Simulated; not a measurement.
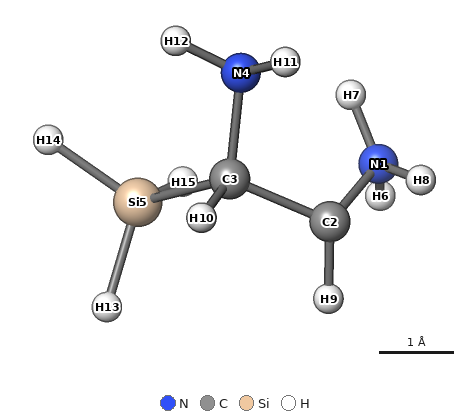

Fig. 1: The starting structure (ball-and-stick view, seen at a tilt; atoms are numbered from 1 in the order of the input). Bond lengths as drawn: C–C 1.51 Å, C–H 1.09 to 1.10 Å, C–N 1.47 to 1.61 Å, C–Si 1.91 Å, H–N 1.01 to 1.13 Å and H–Si 1.49 Å.

C2H10N2Si: molecular dynamics (part 1 of 3)

- system: C2H10N2Si
- method: RKS BHLYP/cc-pVDZ

It belongs to a series of runs on one base structure; here: dynamics from the highest image of the converged band. Figures and captions count atoms from 1; the log counts them from 0 in places.

## Input
```yaml
crystal:
  periodic: [false, false, false]
  atoms:
    - { symbol: "N", position_ang: [-1.168376, 0.026195, 1.466996] }
    - { symbol: C, position_ang: [0.391957, -0.29696, 1.250012] }
    - { symbol: C, position_ang: [0.662903, -0.420439, -0.229765] }
    - { symbol: "N", position_ang: [-0.251437, -1.42706, -0.78123] }
    - { symbol: Si, position_ang: [0.445436, 1.228818, -1.174174] }
    - { symbol: H, position_ang: [-1.459726, 0.966932, 1.70003] }
    - { symbol: H, position_ang: [-1.669188, -0.390837, 0.691785] }
    - { symbol: H, position_ang: [-0.63163, -0.759039, 2.074761] }
    - { symbol: H, position_ang: [0.926647, 0.525211, 1.730236] }
    - { symbol: H, position_ang: [1.725624, -0.699456, -0.324191] }
    - { symbol: H, position_ang: [-0.066291, -2.313502, -0.321432] }
    - { symbol: H, position_ang: [-0.08809, -1.571136, -1.769577] }
    - { symbol: H, position_ang: [1.593893, 2.126062, -0.87143] }
    - { symbol: H, position_ang: [0.377406, 1.03789, -2.652642] }
    - { symbol: H, position_ang: [-0.810627, 1.916618, -0.760079] }
basis:
  gaussian: { orbitals: cc-pVDZ }
hamiltonian:
  xc: { name: BHLYP }
md:
  timestep: 0.5
  n_steps: 200
  ensemble: nve
  temperature: 100.0
  initial_velocities: maxwell_boltzmann
  seed: 8361
```

Machine: 2 threads of INTEL XEON PLATINUM @ 2.10GHz (Emerald Rapids), 24 GiB of memory available, shared host.

Launch command:
```bash
dft run input.yaml --threads 2 --pin off --max-ram 3072MiB --backend cpu --events-out ev --progress --plain --runs-dir out
```

## Log
```
Engine: dft, x86_64-unknown-linux-gnu
Functional definition: BHLYP
  parameter a = 0.5
  exchange = (1 - a)*b88_x + a*exact_x
  correlation = lyp_c
1357 factors; integrals over basis functions are off by at most 4.0e-4 eV
mean field evaluation 1: about -13081.8398 eV, gradient 4.9e1 eV
mean field evaluation 2: about -13082.2688 eV, gradient 4.8e1 eV
mean field evaluation 4: about -13087.2865 eV, gradient 1.2e0 eV
mean field evaluation 8: about -13087.3983 eV, gradient 5.2e-2 eV
mean field evaluation 16: about -13087.3983 eV, gradient 3.2e-5 eV
mean field -13087.39833116 eV, -480.9530177130 hartree, gradient 3.2e-5 eV, S^2 0.000000; 0 other end points of the search recorded, 0 dependent functions left out
the calculation of the forces begins
reference -13087.39852572 eV, -480.9530248628 hartree; 25, 25 occupied and 99, 99 virtual orbitals, 1357 factors
md step     0: t =     0.00 fs  T =   100.0 K  F+E_penalty+E_count = -13087.39833116 eV  E_kin = 0.168038 eV  conserved = -13087.23029316 eV  (27 SCF iters)
these checks for a lower state are left out or cut short: starts, cluster_reference, orbital_swaps, neighbouring_geometries, increment
1357 factors; integrals over basis functions are off by at most 4.0e-4 eV
mean field -13087.39279281 eV, -480.9528141824 hartree, gradient 1.5e-5 eV, S^2 0.000000; 0 other end points of the search recorded, 0 dependent functions left out
the calculation of the forces begins
reference -13087.39298753 eV, -480.9528213381 hartree; 25, 25 occupied and 99, 99 virtual orbitals, 1357 factors
md step     1: t =     0.50 fs  T =    96.8 K  F+E_penalty+E_count = -13087.39279281 eV  E_kin = 0.162637 eV  conserved = -13087.23015613 eV  (32 SCF iters)
[... from here on the SCF iterations and repeated set-up lines of each step are left out, up to the last step ...]
md step     2: t =     1.00 fs  T =    88.4 K  F+E_penalty+E_count = -13087.37848022 eV  E_kin = 0.148622 eV  conserved = -13087.22985871 eV  (27 SCF iters)
md step     3: t =     1.50 fs  T =    77.6 K  F+E_penalty+E_count = -13087.35997154 eV  E_kin = 0.130457 eV  conserved = -13087.22951475 eV  (26 SCF iters)
md step     4: t =     2.00 fs  T =    67.5 K  F+E_penalty+E_count = -13087.34262750 eV  E_kin = 0.113391 eV  conserved = -13087.22923647 eV  (26 SCF iters)
md step     5: t =     2.50 fs  T =    60.5 K  F+E_penalty+E_count = -13087.33081175 eV  E_kin = 0.101708 eV  conserved = -13087.22910375 eV  (25 SCF iters)
md step     6: t =     3.00 fs  T =    58.0 K  F+E_penalty+E_count = -13087.32661386 eV  E_kin = 0.097468 eV  conserved = -13087.22914601 eV  (25 SCF iters)
md step     7: t =     3.50 fs  T =    59.5 K  F+E_penalty+E_count = -13087.32938281 eV  E_kin = 0.100048 eV  conserved = -13087.22933472 eV  (26 SCF iters)
md step     8: t =     4.00 fs  T =    63.4 K  F+E_penalty+E_count = -13087.33618984 eV  E_kin = 0.106600 eV  conserved = -13087.22958934 eV  (27 SCF iters)
md step     9: t =     4.50 fs  T =    67.4 K  F+E_penalty+E_count = -13087.34312475 eV  E_kin = 0.113329 eV  conserved = -13087.22979576 eV  (26 SCF iters)
md step    10: t =     5.00 fs  T =    69.8 K  F+E_penalty+E_count = -13087.34709737 eV  E_kin = 0.117254 eV  conserved = -13087.22984344 eV  (33 SCF iters)
md step    11: t =     5.50 fs  T =    70.1 K  F+E_penalty+E_count = -13087.34754610 eV  E_kin = 0.117870 eV  conserved = -13087.22967567 eV  (32 SCF iters)
md step    12: t =     6.00 fs  T =    70.2 K  F+E_penalty+E_count = -13087.34726101 eV  E_kin = 0.117923 eV  conserved = -13087.22933767 eV  (32 SCF iters)
md step    13: t =     6.50 fs  T =    73.0 K  F+E_penalty+E_count = -13087.35162948 eV  E_kin = 0.122650 eV  conserved = -13087.22897920 eV  (32 SCF iters)
md step    14: t =     7.00 fs  T =    81.8 K  F+E_penalty+E_count = -13087.36631901 eV  E_kin = 0.137536 eV  conserved = -13087.22878275 eV  (32 SCF iters)
md step    15: t =     7.50 fs  T =    98.6 K  F+E_penalty+E_count = -13087.39452030 eV  E_kin = 0.165674 eV  conserved = -13087.22884606 eV  (32 SCF iters)
md step    16: t =     8.00 fs  T =   122.8 K  F+E_penalty+E_count = -13087.43547357 eV  E_kin = 0.206356 eV  conserved = -13087.22911745 eV  (32 SCF iters)
md step    17: t =     8.50 fs  T =   152.2 K  F+E_penalty+E_count = -13087.48522023 eV  E_kin = 0.255776 eV  conserved = -13087.22944413 eV  (32 SCF iters)
md step    18: t =     9.00 fs  T =   184.0 K  F+E_penalty+E_count = -13087.53888753 eV  E_kin = 0.309202 eV  conserved = -13087.22968523 eV  (29 SCF iters)
md step    19: t =     9.50 fs  T =   216.1 K  F+E_penalty+E_count = -13087.59285648 eV  E_kin = 0.363066 eV  conserved = -13087.22979076 eV  (32 SCF iters)
md step    20: t =    10.00 fs  T =   247.5 K  F+E_penalty+E_count = -13087.64562221 eV  E_kin = 0.415823 eV  conserved = -13087.22979961 eV  (31 SCF iters)
md step    21: t =    10.50 fs  T =   278.2 K  F+E_penalty+E_count = -13087.69730701 eV  E_kin = 0.467518 eV  conserved = -13087.22978874 eV  (32 SCF iters)
md step    22: t =    11.00 fs  T =   308.7 K  F+E_penalty+E_count = -13087.74854626 eV  E_kin = 0.518723 eV  conserved = -13087.22982286 eV  (32 SCF iters)
md step    23: t =    11.50 fs  T =   338.9 K  F+E_penalty+E_count = -13087.79949488 eV  E_kin = 0.569562 eV  conserved = -13087.22993298 eV  (31 SCF iters)
md step    24: t =    12.00 fs  T =   368.5 K  F+E_penalty+E_count = -13087.84929707 eV  E_kin = 0.619175 eV  conserved = -13087.23012171 eV  (32 SCF iters)
md step    25: t =    12.50 fs  T =   396.1 K  F+E_penalty+E_count = -13087.89597903 eV  E_kin = 0.665605 eV  conserved = -13087.23037385 eV  (32 SCF iters)
md step    26: t =    13.00 fs  T =   420.1 K  F+E_penalty+E_count = -13087.93663056 eV  E_kin = 0.705973 eV  conserved = -13087.23065768 eV  (32 SCF iters)
md step    27: t =    13.50 fs  T =   438.6 K  F+E_penalty+E_count = -13087.96787155 eV  E_kin = 0.736955 eV  conserved = -13087.23091609 eV  (31 SCF iters)
md step    28: t =    14.00 fs  T =   449.7 K  F+E_penalty+E_count = -13087.98671517 eV  E_kin = 0.755647 eV  conserved = -13087.23106781 eV  (31 SCF iters)
md step    29: t =    14.50 fs  T =   452.7 K  F+E_penalty+E_count = -13087.99178251 eV  E_kin = 0.760748 eV  conserved = -13087.23103436 eV  (31 SCF iters)
md step    30: t =    15.00 fs  T =   448.5 K  F+E_penalty+E_count = -13087.98441735 eV  E_kin = 0.753621 eV  conserved = -13087.23079617 eV  (31 SCF iters)
md step    31: t =    15.50 fs  T =   439.5 K  F+E_penalty+E_count = -13087.96888734 eV  E_kin = 0.738453 eV  conserved = -13087.23043428 eV  (31 SCF iters)
md step    32: t =    16.00 fs  T =   429.1 K  F+E_penalty+E_count = -13087.95108040 eV  E_kin = 0.720969 eV  conserved = -13087.23011117 eV  (30 SCF iters)
md step    33: t =    16.50 fs  T =   420.2 K  F+E_penalty+E_count = -13087.93604943 eV  E_kin = 0.706075 eV  conserved = -13087.22997432 eV  (31 SCF iters)
md step    34: t =    17.00 fs  T =   414.1 K  F+E_penalty+E_count = -13087.92582696 eV  E_kin = 0.695771 eV  conserved = -13087.23005645 eV  (31 SCF iters)
md step    35: t =    17.50 fs  T =   409.8 K  F+E_penalty+E_count = -13087.91896072 eV  E_kin = 0.688699 eV  conserved = -13087.23026208 eV  (32 SCF iters)
md step    36: t =    18.00 fs  T =   405.6 K  F+E_penalty+E_count = -13087.91196795 eV  E_kin = 0.681519 eV  conserved = -13087.23044852 eV  (32 SCF iters)
md step    37: t =    18.50 fs  T =   399.3 K  F+E_penalty+E_count = -13087.90154133 eV  E_kin = 0.671022 eV  conserved = -13087.23051891 eV  (29 SCF iters)
md step    38: t =    19.00 fs  T =   390.2 K  F+E_penalty+E_count = -13087.88611623 eV  E_kin = 0.655658 eV  conserved = -13087.23045854 eV  (31 SCF iters)
md step    39: t =    19.50 fs  T =   378.4 K  F+E_penalty+E_count = -13087.86620286 eV  E_kin = 0.635889 eV  conserved = -13087.23031389 eV  (31 SCF iters)
md step    40: t =    20.00 fs  T =   365.1 K  F+E_penalty+E_count = -13087.84374259 eV  E_kin = 0.613590 eV  conserved = -13087.23015262 eV  (30 SCF iters)
md step    41: t =    20.50 fs  T =   351.7 K  F+E_penalty+E_count = -13087.82107595 eV  E_kin = 0.591042 eV  conserved = -13087.23003361 eV  (31 SCF iters)
md step    42: t =    21.00 fs  T =   339.2 K  F+E_penalty+E_count = -13087.79999823 eV  E_kin = 0.570005 eV  conserved = -13087.22999359 eV  (31 SCF iters)
md step    43: t =    21.50 fs  T =   328.0 K  F+E_penalty+E_count = -13087.78114163 eV  E_kin = 0.551098 eV  conserved = -13087.23004389 eV  (31 SCF iters)
md step    44: t =    22.00 fs  T =   317.5 K  F+E_penalty+E_count = -13087.76375798 eV  E_kin = 0.533587 eV  conserved = -13087.23017139 eV  (32 SCF iters)
md step    45: t =    22.50 fs  T =   306.8 K  F+E_penalty+E_count = -13087.74591478 eV  E_kin = 0.515579 eV  conserved = -13087.23033627 eV  (32 SCF iters)
md step    46: t =    23.00 fs  T =   294.4 K  F+E_penalty+E_count = -13087.72512319 eV  E_kin = 0.494649 eV  conserved = -13087.23047424 eV  (32 SCF iters)
md step    47: t =    23.50 fs  T =   279.0 K  F+E_penalty+E_count = -13087.69935365 eV  E_kin = 0.468845 eV  conserved = -13087.23050907 eV  (32 SCF iters)
md step    48: t =    24.00 fs  T =   260.5 K  F+E_penalty+E_count = -13087.66820381 eV  E_kin = 0.437817 eV  conserved = -13087.23038640 eV  (32 SCF iters)
md step    49: t =    24.50 fs  T =   240.2 K  F+E_penalty+E_count = -13087.63368167 eV  E_kin = 0.403562 eV  conserved = -13087.23011990 eV  (32 SCF iters)
md step    50: t =    25.00 fs  T =   220.3 K  F+E_penalty+E_count = -13087.59994897 eV  E_kin = 0.370143 eV  conserved = -13087.22980587 eV  (32 SCF iters)
md step    51: t =    25.50 fs  T =   203.7 K  F+E_penalty+E_count = -13087.57183104 eV  E_kin = 0.342253 eV  conserved = -13087.22957809 eV  (33 SCF iters)
md step    52: t =    26.00 fs  T =   192.4 K  F+E_penalty+E_count = -13087.55280767 eV  E_kin = 0.323290 eV  conserved = -13087.22951732 eV  (32 SCF iters)
md step    53: t =    26.50 fs  T =   187.0 K  F+E_penalty+E_count = -13087.54381274 eV  E_kin = 0.314219 eV  conserved = -13087.22959381 eV  (32 SCF iters)
md step    54: t =    27.00 fs  T =   186.8 K  F+E_penalty+E_count = -13087.54366481 eV  E_kin = 0.313964 eV  conserved = -13087.22970034 eV  (32 SCF iters)
md step    55: t =    27.50 fs  T =   191.0 K  F+E_penalty+E_count = -13087.55065704 eV  E_kin = 0.320917 eV  conserved = -13087.22974017 eV  (32 SCF iters)
md step    56: t =    28.00 fs  T =   199.0 K  F+E_penalty+E_count = -13087.56402788 eV  E_kin = 0.334339 eV  conserved = -13087.22968889 eV  (28 SCF iters)
md step    57: t =    28.50 fs  T =   211.1 K  F+E_penalty+E_count = -13087.58437625 eV  E_kin = 0.354784 eV  conserved = -13087.22959217 eV  (32 SCF iters)
md step    58: t =    29.00 fs  T =   228.2 K  F+E_penalty+E_count = -13087.61301163 eV  E_kin = 0.383489 eV  conserved = -13087.22952243 eV  (32 SCF iters)
md step    59: t =    29.50 fs  T =   250.7 K  F+E_penalty+E_count = -13087.65086062 eV  E_kin = 0.421324 eV  conserved = -13087.22953698 eV  (32 SCF iters)
md step    60: t =    30.00 fs  T =   278.5 K  F+E_penalty+E_count = -13087.69757002 eV  E_kin = 0.467910 eV  conserved = -13087.22966008 eV  (32 SCF iters)
md step    61: t =    30.50 fs  T =   310.2 K  F+E_penalty+E_count = -13087.75110496 eV  E_kin = 0.521219 eV  conserved = -13087.22988643 eV  (31 SCF iters)
md step    62: t =    31.00 fs  T =   343.8 K  F+E_penalty+E_count = -13087.80782232 eV  E_kin = 0.577633 eV  conserved = -13087.23018928 eV  (32 SCF iters)
md step    63: t =    31.50 fs  T =   376.3 K  F+E_penalty+E_count = -13087.86291190 eV  E_kin = 0.632390 eV  conserved = -13087.23052178 eV  (32 SCF iters)
md step    64: t =    32.00 fs  T =   404.9 K  F+E_penalty+E_count = -13087.91117761 eV  E_kin = 0.680364 eV  conserved = -13087.23081349 eV  (32 SCF iters)
md step    65: t =    32.50 fs  T =   426.8 K  F+E_penalty+E_count = -13087.94817289 eV  E_kin = 0.717194 eV  conserved = -13087.23097854 eV  (32 SCF iters)
md step    66: t =    33.00 fs  T =   440.7 K  F+E_penalty+E_count = -13087.97152784 eV  E_kin = 0.740580 eV  conserved = -13087.23094793 eV  (32 SCF iters)
md step    67: t =    33.50 fs  T =   447.1 K  F+E_penalty+E_count = -13087.98195804 eV  E_kin = 0.751240 eV  conserved = -13087.23071826 eV  (31 SCF iters)
md step    68: t =    34.00 fs  T =   448.0 K  F+E_penalty+E_count = -13087.98323246 eV  E_kin = 0.752850 eV  conserved = -13087.23038208 eV  (31 SCF iters)
md step    69: t =    34.50 fs  T =   446.7 K  F+E_penalty+E_count = -13087.98069776 eV  E_kin = 0.750602 eV  conserved = -13087.23009597 eV  (30 SCF iters)
md step    70: t =    35.00 fs  T =   445.7 K  F+E_penalty+E_count = -13087.97887826 eV  E_kin = 0.748888 eV  conserved = -13087.22998983 eV  (31 SCF iters)
md step    71: t =    35.50 fs  T =   446.0 K  F+E_penalty+E_count = -13087.97951725 eV  E_kin = 0.749435 eV  conserved = -13087.23008178 eV  (31 SCF iters)
md step    72: t =    36.00 fs  T =   446.9 K  F+E_penalty+E_count = -13087.98128583 eV  E_kin = 0.751009 eV  conserved = -13087.23027717 eV  (31 SCF iters)
md step    73: t =    36.50 fs  T =   446.8 K  F+E_penalty+E_count = -13087.98119167 eV  E_kin = 0.750748 eV  conserved = -13087.23044415 eV  (31 SCF iters)
md step    74: t =    37.00 fs  T =   444.0 K  F+E_penalty+E_count = -13087.97659336 eV  E_kin = 0.746098 eV  conserved = -13087.23049504 eV  (28 SCF iters)
md step    75: t =    37.50 fs  T =   438.1 K  F+E_penalty+E_count = -13087.96659193 eV  E_kin = 0.736172 eV  conserved = -13087.23042013 eV  (30 SCF iters)
md step    76: t =    38.00 fs  T =   429.6 K  F+E_penalty+E_count = -13087.95224737 eV  E_kin = 0.721975 eV  conserved = -13087.23027281 eV  (31 SCF iters)
md step    77: t =    38.50 fs  T =   420.0 K  F+E_penalty+E_count = -13087.93580926 eV  E_kin = 0.705678 eV  conserved = -13087.23013119 eV  (31 SCF iters)
md step    78: t =    39.00 fs  T =   410.3 K  F+E_penalty+E_count = -13087.91952123 eV  E_kin = 0.689459 eV  conserved = -13087.23006225 eV  (31 SCF iters)
md step    79: t =    39.50 fs  T =   401.4 K  F+E_penalty+E_count = -13087.90455918 eV  E_kin = 0.674459 eV  conserved = -13087.23010013 eV  (31 SCF iters)
md step    80: t =    40.00 fs  T =   392.9 K  F+E_penalty+E_count = -13087.89047200 eV  E_kin = 0.660236 eV  conserved = -13087.23023596 eV  (31 SCF iters)
md step    81: t =    40.50 fs  T =   383.8 K  F+E_penalty+E_count = -13087.87527828 eV  E_kin = 0.644853 eV  conserved = -13087.23042519 eV  (31 SCF iters)
md step    82: t =    41.00 fs  T =   372.3 K  F+E_penalty+E_count = -13087.85615933 eV  E_kin = 0.625562 eV  conserved = -13087.23059691 eV  (31 SCF iters)
md step    83: t =    41.50 fs  T =   357.0 K  F+E_penalty+E_count = -13087.83056848 eV  E_kin = 0.599895 eV  conserved = -13087.23067365 eV  (31 SCF iters)
md step    84: t =    42.00 fs  T =   337.3 K  F+E_penalty+E_count = -13087.79745044 eV  E_kin = 0.566856 eV  conserved = -13087.23059460 eV  (31 SCF iters)
md step    85: t =    42.50 fs  T =   314.1 K  F+E_penalty+E_count = -13087.75818626 eV  E_kin = 0.527844 eV  conserved = -13087.23034186 eV  (31 SCF iters)
md step    86: t =    43.00 fs  T =   289.8 K  F+E_penalty+E_count = -13087.71684993 eV  E_kin = 0.486891 eV  conserved = -13087.22995900 eV  (31 SCF iters)
md step    87: t =    43.50 fs  T =   267.8 K  F+E_penalty+E_count = -13087.67950047 eV  E_kin = 0.449954 eV  conserved = -13087.22954607 eV  (31 SCF iters)
md step    88: t =    44.00 fs  T =   252.0 K  F+E_penalty+E_count = -13087.65261378 eV  E_kin = 0.423393 eV  conserved = -13087.22922124 eV  (32 SCF iters)
md step    89: t =    44.50 fs  T =   245.3 K  F+E_penalty+E_count = -13087.64124663 eV  E_kin = 0.412175 eV  conserved = -13087.22907118 eV  (32 SCF iters)
```

Timing: the BHLYP/cc-pVDZ dynamics run behind this (15 atoms in its input) took 10 min (wall time) on 2 threads of Intel Xeon Platinum 8581C (Emerald Rapids). The machine was shared, so the time is rough. The program was a development build.
